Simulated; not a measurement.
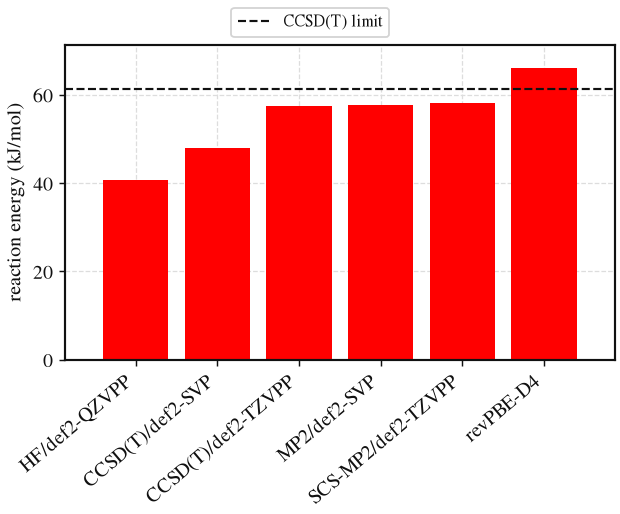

Electronic reaction energy of C₃H₇FSi (CC(C)[Si]F) [singlet] + BH₃O (BO) → C₃H₉BO (BOC(C)C) + SiHF (F[SiH]) [singlet] (SMILES in brackets) at several levels (functionals in def2-TZVPP unless a basis is named), isolated molecules at PBE0-D4 triple-zeta geometries, minima by their frequencies, no zero-point or thermal terms. The line is frozen-core CCSD(T) at the basis limit (MP2 extrapolated from triple and quadruple zeta, plus CCSD(T) less MP2 in a smaller set). The distance of CCSD(T)/def2-SVP, CCSD(T)/def2-TZVPP, MP2/def2-SVP and SCS-MP2/def2-TZVPP to the limit includes basis error.

Q: What range do the values span, the line included?

A: From 40.6 kJ/mol (HF/def2-QZVPP) to 66.0 kJ/mol (revPBE-D4).

Q: Which level comes closest to the line (CCSD(T) limit), and which misses most?

A: Closest SCS-MP2/def2-TZVPP (58.1 kJ/mol), against 61.3 kJ/mol; farthest HF/def2-QZVPP (40.6 kJ/mol).

Known limits of this run: one conformer of each flexible molecule.
